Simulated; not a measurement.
# NbRu (P4/mmm): phonons along a line and the smearing

Does NbRu (P4/mmm) have a Kohn anomaly or a soft branch that a wide smearing hides? The first relaxation steps of the session are not shown, so no cell shown is the starting entry, unless a step says so.

Main program and level: unnamed code; DFT PBEsol, scalar-relativistic, plane waves, PAW; PAW set soft_1.

**1. The cell after earlier relaxation steps**

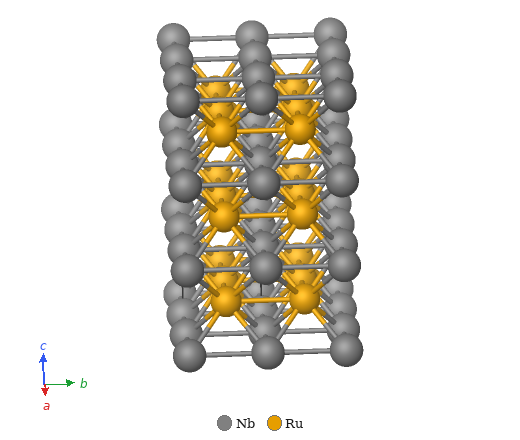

The starting structure, seen slightly off an axis (niobium grey, ruthenium orange). 3×2×3 cells are drawn. Some periodic images of atoms are drawn too.

**2. Relaxing tightly for phonons**

Phonons are second derivatives about the minimum, so the remaining forces must be small: the thresholds are tightened. Earlier relaxation steps are not shown.

input.yaml

```yaml
crystal:
  lattice:
    - [3.0245130951, 0.0, 0.0]
    - [0.0, 3.0245130951, 0.0]
    - [0.0, 0.0, 3.3841002958]
  atoms:
    - { symbol: Nb, position: [0.0, 0.0, 0.0] }
    - { symbol: Ru, position: [0.5, 0.5, 0.5] }
kpoints:
  mp_grid: { grid: [10, 10, 10] }
hamiltonian:
  xc: pbesol
  pseudopotentials: { kind: paw, paw: { folder: soft_1 }, xc_functional: pbe }
scf:
  occupations: { method: methfessel_paxton, width: 0.2 }
output:
  forces: true
  stress: true
  eigenvalues: true
relax:
  adjacent_minimum: "off"
  f_tol: 0.001
  max_steps: 60
  cell: { stress_tol: 0.01 }
```

On the command line:

```bash
$ dft run input.yaml --threads 4 --pin off --max-ram 12288MiB --backend cpu --events-out ev --progress --plain --runs-dir out
```

Numbers of over 12 decimals in the logs are rounded to 6 here.

Log:

```text
[the first part of the log is left out]
  E_xc         = -334.499727
  E_vxc        = -415.599594  (∫ρ·V_xc dr)
  E_paw        = -6466.690602  (= ΣΔE_a)
  E_vpaw       = -406.097038  (= ΣTr[D̂ρ^β])
  E_aug_tail   = 0.000659  (compensation charges beyond the density's cutoff)
  E_ewald      = -3529.550938
  E_core_change = 0.442006  (= ΣΔE_core)
  E_smearing   = -0.002665  (= −TS)
  E_closure    = 0.000000  (closes the sum)
  Σ components = -10312.375959   (vs F -10312.375959, Δ=0.00e0)
--- Forces (eV/Å), atoms counted from 1 ---
  atom   1  Nb     0.00000000    -0.00000000     0.00000000
  atom   2  Ru    -0.00000000    -0.00000000     0.00000000
  max |Σ_I F_I| component: 3.75e-30 eV/Å
--- Stress (GPa, compression-positive) ---
        0.002800      -0.000000       0.000000
       -0.000000       0.002800      -0.000000
        0.000000      -0.000000      -0.000480
  P = ⅓ Tr σ = 0.0017 GPa (0.017 kbar)
--- Band table (eV; the first three rows and the last of 126) ---
  k-point 0: bands = ["-51.7069", "-34.1608", "-21.7350", "-21.6701", "-21.6701", "-10.1569", "-9.9665", "-9.9665", "13.5808", "15.2469", "15.4816", "18.7388", "18.7388", "19.6696", "21.3496", "22.7172", "24.8058", "24.9931", "24.9931"]
  k-point 1: bands = ["-51.7066", "-34.1602", "-21.7375", "-21.6692", "-21.6692", "-10.1818", "-9.9675", "-9.9675", "13.7714", "15.3878", "15.5747", "18.7749", "18.7749", "19.7235", "21.1284", "22.6941", "24.5547", "24.5547", "24.6964"]
  k-point 2: bands = ["-51.7058", "-34.1589", "-21.7441", "-21.6668", "-21.6668", "-10.2463", "-9.9703", "-9.9703", "14.3153", "15.7742", "15.8490", "18.8866", "18.8866", "19.8746", "20.5383", "22.5813", "23.6209", "23.6209", "24.4034"]
  k-point 125: bands = ["-51.6769", "-34.0366", "-21.8202", "-21.8202", "-21.7432", "-10.4931", "-10.4931", "-10.2833", "17.4382", "17.8397", "17.9319", "17.9319", "18.5123", "18.5123", "20.8182", "21.5525", "24.2236", "25.3837", "28.8411"]
--- Relaxed structure (4 steps of the walk, 4 accepted, 1 SCFs on fresh bases) ---
  F+E_penalty+E_count = -10312.37595880 eV   max|allowed force component| = 1.578e-30 eV/Å   (the final SCF, on the basis selected at the relaxed cell)
  cell:  # Å, volume = 30.9510 Å³
    - [3.025228, 0, 0]
    - [0, 3.025228, 0]
    - [0, 0, 3.381878]
  atoms:
    - { symbol: Nb, position: [0, 0, 0] }
    - { symbol: Ru, position: [0.5, 0.5, 0.500000] }
```

Run time: 5.4 s. Hardware: 4 threads of Arm Neoverse V1, shared host; peak memory 0.39 GiB.

Little changed from the start: no atom moved by 0.005 Å and no cell edge by 0.1 %.

This step gave:

| Item | Value |
| --- | --- |
| pressure | 0.001707 GPa |
| volume per atom | 15.48 Å³/atom |
| metallic on mesh | yes |
| gap on the k-mesh | 0 eV |

The largest force is now zero by symmetry and the largest stress component 0.0028 GPa, small enough for phonons.

**3. Wavevectors along a line: Fermi–Dirac smearing of 0.1 eV**

The smearing blurs the Fermi surface that screens the phonons; a Fermi–Dirac width is an electronic temperature.

input.yaml

```yaml
crystal:
  lattice:
    - [3.0252283944, 0.0, 0.0]
    - [0.0, 3.0252283944, 0.0]
    - [0.0, 0.0, 3.3818781645]
  atoms:
    - { symbol: Nb, position: [0.0, 0.0, 0.0] }
    - { symbol: Ru, position: [0.5, 0.5, 0.5] }
kpoints:
  mp_grid: { grid: [16, 16, 16] }
hamiltonian:
  xc: pbesol
  pseudopotentials: { kind: paw, paw: { folder: soft_1 }, xc_functional: pbe }
scf:
  occupations: { method: fermi_dirac, width: 0.1 }
output:
  eigenvalues: true
phonons:
  method: dfpt
  qpoints:
    - [0, 0, 0]
    - [0.0, 0.0625, 0.0]
    - [0.0, 0.1875, 0.0]
    - [0.0, 0.3125, 0.0]
    - [0.0, 0.4375, 0.0]
```

Log:

```text
[...]
Crystal: 2 atoms, lattice volume = 30.951 Å³
Basis set: ecut = 420 eV, 595 PW (Γ), exchange–correlation on 48×48×48 points (8 copies of the dense FFT grid, shifted against one another)
Bands: 19, of which v1, the nominal top of the filled ones, is band 15 counted from 1 (14 counted from 0)
Symmetry: 16 space group operations
k-points: 405 of 4096
[...]
SCF iter   1: F=—  HF=-10314.622343 eV  |F-HF|=—  |Δ(HF+E_count)|=         —  Δρ=1.77e-1  dr2=1.29e1  ethr=3.10e-3  ⟨swp⟩=4.8  Hψ=30873  notcnv=0
[...]
SCF iter  10: F=-10312.412413 eV  HF=-10312.412413 eV  |F-HF|=3.64e-12  |Δ(HF+E_count)|=  1.64e-11  Δρ=6.57e-8  dr2=1.00e-12  ethr=1.00e-12  ⟨swp⟩=4.0  Hψ=34121  notcnv=0
the search or the solves at the SCF's close seem to have found levels that the self-consistency loop had missed (the run counts 1). By its estimate they hold under 1e-12 electrons; where the run keeps them, the occupations were computed again with them
SCF 1 converged in 10 iterations: F = -10312.412413 eV  dr2 = 1.00e-12
[...]
NSCF: frozen V_eff on 405 k-points
WARN: eigensolver did not converge in 3 slots of this pass, the one above among them; of largest residual over every band (k=350): 1 band(s) unlocked (lowest unlocked band 18, counted from 0; max residual 7.38e-6 eV among the unlocked bands, 7.38e-6 eV over every band); of lowest unlocked band (k=350): band 18
[...]
DFPT response loops at q = (0, 0, 0) (fractional): preconditioner auto → Kerker (q_TF=auto, 2.699 Å⁻¹) (partly filled bands, converged f_vac=0.000); β = 1.00, the filter's whole step (`scf.mixing.beta` (0.50) is not read by the response loops under this deck's `scf.mixing.preconditioner`; to damp them name `kerker` or `kerker_dos`, under which they read `scf.mixing.beta`, and type it under 1.00, their step now; both keys bind the ground state too); Broyden in place of MSR1
[...]
SCF converged after 10 iterations
Free energy (F): -10312.412413 eV
[...]
Internal energy: -10312.338248 eV  (E = F + TS)
E sigma→0 (E₀):  -10312.375331 eV
Entropy (-TS):   -0.074165 eV (-37.083 meV/atom)
Fermi energy:    21.056410 eV
[...]
--- Band table (eV; the first three rows and the last of 405) ---
  k-point 0: bands = [... 11 lower, 18.7368, 18.7368, 19.6734, 21.3513, 22.7177, 24.8081, 24.9976, 24.9976]
  k-point 1: bands = [... 11 lower, 18.7508, 18.7508, 19.6947, 21.2632, 22.7094, 24.7646, 24.8145, 24.8145]
  k-point 2: bands = [... 11 lower, 18.7934, 18.7934, 19.7569, 21.0113, 22.6781, 24.3490, 24.3490, 24.6398]
  k-point 404: bands = [... 11 lower, 17.9277, 18.5174, 18.5174, 20.8074, 21.5557, 24.2345, 25.3862, 28.8397]
--- Phonons (Γ-DFPT): 4 representative perturbations + reference (Σ response iterations 12) ---
  ASR residual: 1.276e-3 → 0.000e0 eV/Å²; symmetrization residual: 6.510e-6 eV/Å²
  ASR residual per site (eV/Å²): 1.02e-3 1.28e-3
  Γ frequencies (cm⁻¹): 0.00 0.00 0.00 139.63 158.37 158.37
  non-analytic LO–TO correction: not included (Born effective charges unavailable; polar crystals: no LO–TO splitting at Γ)
--- Phonons (arbitrary-q DFPT): 5 explicit q-points ---
  q = [0, 0, 0] (of the zone-centre solve; hermiticity 2.92e-6, symmetrization 1.38e-12): -0.00 0.00 0.00 139.63 158.37 158.37
  q = [0, 0.0625, 0] (6 solved perturbations on 1296 of 4096 k-point pairs; hermiticity 2.67e-6, symmetrization 6.66e-11): 15.76 16.45 38.82 140.88 158.19 159.39
[...]
sum rule: each row above includes the acoustic sum rule's correction from the zone centre's row sums; it moved no ω² by more than (1.85 cm⁻¹)²
```

Elapsed: 7.5 min, on 4 threads; peak memory 2.1 GiB.

Reading the cycles: dr2 is the Hartree energy of the density residual (eV), the measure of convergence; HF is the Harris–Foulkes estimate of the energy, which meets the free energy F at convergence.

Each wavevector solved by linear response. Frequency against |q| along the line:

```
|q| along the line (Å⁻¹)  mode 1 (cm⁻¹)  mode 2 (cm⁻¹)  mode 3 (cm⁻¹)  mode 4 (cm⁻¹)  mode 5 (cm⁻¹)  mode 6 (cm⁻¹)
                   0.000              0              0              0            140            158            158
                   0.130           15.8           16.4           38.8            141            158            159
                   0.389           47.5           47.5            109            154            159            172
                   0.649           77.2           84.8            160            161            166            190
                   0.909            103            119            150            152            178            235
```

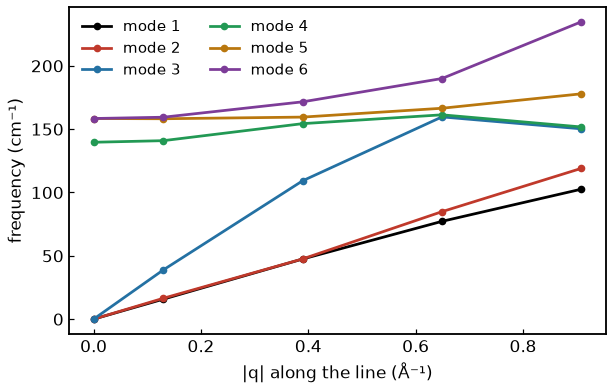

Frequency, plotted against |q| along the line.

**4. Phonons along a line: Fermi–Dirac smearing of 0.25 eV**

The smearing blurs the Fermi surface that screens the phonons; a Fermi–Dirac width is an electronic temperature.

input.yaml: that of step 3 with these lines changed.

```diff
@@ -14,3 +14,3 @@
 scf:
-  occupations: { method: fermi_dirac, width: 0.1 }
+  occupations: { method: fermi_dirac, width: 0.25 }
 output:
```

Wider smearing eases the sum over k-points of a metal but moves the result away from its zero-temperature value.

Log:

```text
band count auto-derived: 21 (N_el = 29.0; filled up to band 15; 19 by the electrons, moments and atoms)
[...]
Crystal: 2 atoms, lattice volume = 30.951 Å³
Basis set: ecut = 420 eV, 595 PW (Γ), exchange–correlation on 48×48×48 points (8 copies of the dense FFT grid, shifted against one another)
Bands: 21, of which v1, the nominal top of the filled ones, is band 15 counted from 1 (14 counted from 0)
Symmetry: 16 space group operations
k-points: 405 of 4096
[...]
SCF iter   1: F=—  HF=-10314.798790 eV  |F-HF|=—  |Δ(HF+E_count)|=         —  Δρ=1.77e-1  dr2=1.30e1  ethr=3.10e-3  ⟨swp⟩=4.9  Hψ=33236  notcnv=0
[...]
SCF iter  10: F=-10312.591691 eV  HF=-10312.591691 eV  |F-HF|=1.82e-12  |Δ(HF+E_count)|=  7.28e-12  Δρ=6.75e-8  dr2=4.96e-13  ethr=1.00e-12  ⟨swp⟩=5.0  Hψ=32165  notcnv=0
[...]
SCF 1 converged in 10 iterations: F = -10312.591691 eV  dr2 = 4.96e-13
[...]
SCF converged after 10 iterations
Free energy (F): -10312.591691 eV
[...]
Internal energy: -10312.185045 eV  (E = F + TS)
E sigma→0 (E₀):  -10312.388368 eV
Entropy (-TS):   -0.406646 eV (-203.323 meV/atom)
Fermi energy:    21.004531 eV
[...]
--- Band table (eV; the first three rows and the last of 405) ---
  k-point 0: bands = [... 11 lower, 18.7371, 18.7371, 19.6769, 21.3670, 22.7234, 24.8334, 25.0140, 25.0140, ... 2 higher]
  k-point 1: bands = [... 11 lower, 18.7510, 18.7510, 19.6980, 21.2788, 22.7150, 24.7899, 24.8304, 24.8304, ... 2 higher]
  k-point 2: bands = [... 11 lower, 18.7934, 18.7934, 19.7600, 21.0268, 22.6834, 24.3639, 24.3639, 24.6652, ... 2 higher]
  k-point 404: bands = [... 11 lower, 17.9252, 18.5272, 18.5272, 20.7970, 21.5568, 24.2552, 25.4178, 28.8358, ... 2 higher]
[...]
ASR residual: 2.152e-3 → 0.000e0 eV/Å²; symmetrization residual: 5.792e-6 eV/Å²
  ASR residual per site (eV/Å²): 2.15e-3 9.17e-4
  Γ frequencies (cm⁻¹): 0.00 0.00 0.00 156.60 159.15 159.15
[...]
--- Phonons (arbitrary-q DFPT): 5 explicit q-points ---
[...]
```

Wall time 8.2 min (4 threads); peak memory 2.2 GiB; 32 min of CPU time.

Each wavevector solved by linear response. Table of frequency by |q| along the line:

```csv
|q| along the line (Å⁻¹),mode 1 (cm⁻¹),mode 2 (cm⁻¹),mode 3 (cm⁻¹),mode 4 (cm⁻¹),mode 5 (cm⁻¹),mode 6 (cm⁻¹)
0.000,0,0,0,157,159,159
0.130,16.9,18.0,38.8,158,159,161
0.389,49.2,53.4,109,159,165,175
0.649,79.8,89.5,155,161,167,198
0.909,105,123,143,152,177,234
```

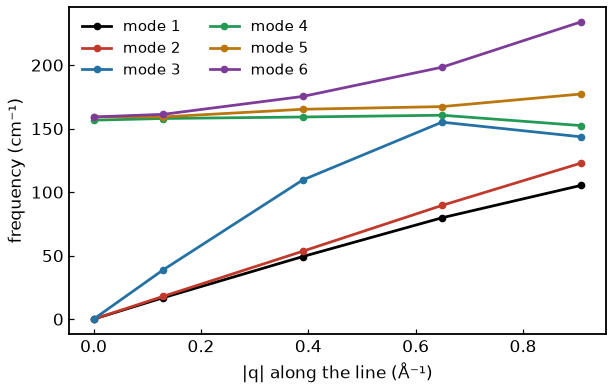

Frequency, plotted against |q| along the line.

Against step 3 (now smearing width 0.25 eV), the free energy moves by -89.6 meV an atom.

**5. Wavevectors along a line: Fermi–Dirac smearing of 0.04 eV**

Each wavevector is solved by itself, so no interpolation smooths a dip of the branch.

input.yaml: that of step 4 with these lines changed.

```diff
@@ -14,3 +14,3 @@
 scf:
-  occupations: { method: fermi_dirac, width: 0.25 }
+  occupations: { method: fermi_dirac, width: 0.04 }
 output:
```

Narrower smearing comes nearer the zero-temperature value but asks more of the mesh.

Log:

```text
[...]
Crystal: 2 atoms, lattice volume = 30.951 Å³
Basis set: ecut = 420 eV, 595 PW (Γ), exchange–correlation on 48×48×48 points (8 copies of the dense FFT grid, shifted against one another)
Bands: 19, of which v1, the nominal top of the filled ones, is band 15 counted from 1 (14 counted from 0)
Symmetry: 16 space group operations
k-points: 405 of 4096
[...]
SCF iter   1: F=—  HF=-10314.591876 eV  |F-HF|=—  |Δ(HF+E_count)|=         —  Δρ=1.78e-1  dr2=1.30e1  ethr=3.10e-3  ⟨swp⟩=5.0  Hψ=31452  notcnv=0
[...]
SCF iter  10: F=-10312.380397 eV  HF=-10312.380397 eV  |F-HF|=1.82e-12  |Δ(HF+E_count)|=  3.46e-11  Δρ=9.18e-8  dr2=2.68e-12  ethr=1.00e-12  ⟨swp⟩=4.3  Hψ=34444  notcnv=0
[...]
SCF 1 converged in 10 iterations: F = -10312.380397 eV  dr2 = 2.68e-12
[...]
SCF converged after 10 iterations
Free energy (F): -10312.380397 eV
[...]
Internal energy: -10312.367738 eV  (E = F + TS)
E sigma→0 (E₀):  -10312.374068 eV
Entropy (-TS):   -0.012659 eV (-6.330 meV/atom)
Fermi energy:    21.071085 eV
[...]
--- Band table (eV; the first three rows and the last of 405) ---
  k-point 0: bands = [... 11 lower, 18.7365, 18.7365, 19.6727, 21.3479, 22.7165, 24.8026, 24.9947, 24.9947]
  k-point 1: bands = [... 11 lower, 18.7505, 18.7505, 19.6940, 21.2598, 22.7082, 24.7591, 24.8118, 24.8118]
  k-point 2: bands = [... 11 lower, 18.7931, 18.7931, 19.7563, 21.0080, 22.6770, 24.3464, 24.3464, 24.6342]
  k-point 404: bands = [... 11 lower, 17.9277, 18.5162, 18.5162, 20.8081, 21.5555, 24.2315, 25.3796, 28.8404]
[...]
ASR residual: 4.998e-4 → 0.000e0 eV/Å²; symmetrization residual: 6.832e-6 eV/Å²
  ASR residual per site (eV/Å²): 3.37e-4 5.00e-4
  Γ frequencies (cm⁻¹): 0.00 0.00 0.00 126.12 158.15 158.15
[...]
--- Phonons (arbitrary-q DFPT): 5 explicit q-points ---
[...]
```

It took 7.2 min on 4 threads; peak memory 2.1 GiB.

Each wavevector solved by linear response. The frequency by |q| along the line:

```csv
|q| along the line (Å⁻¹),mode 1 (cm⁻¹),mode 2 (cm⁻¹),mode 3 (cm⁻¹),mode 4 (cm⁻¹),mode 5 (cm⁻¹),mode 6 (cm⁻¹)
0.000,0,0,0,126,158,158
0.130,14.5,16.4,38.6,127,158,160
0.389,45.0,47.0,109,149,161,174
0.649,76.7,84.0,163,163,167,187
0.909,103,117,150,153,178,237
```

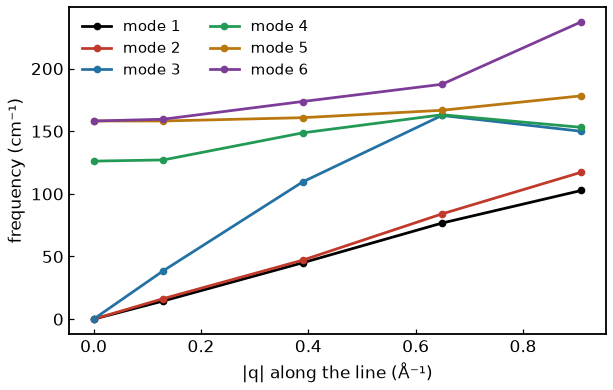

Frequency against |q| along the line.

Against step 3 (now smearing width 0.04 eV), the free energy moves by +16.0 meV an atom.

(Continued in part 2 of 2.)

[Logs are printed without paths, hosts, clocks, repeated set-up lines and the standing remarks that a program may print on its own settings, such as how far it seeks lower states.]

[Hosts, paths, dates, database ids (printed as entryN), source tags and the programs' standing remarks are cut or masked in the printed files.]
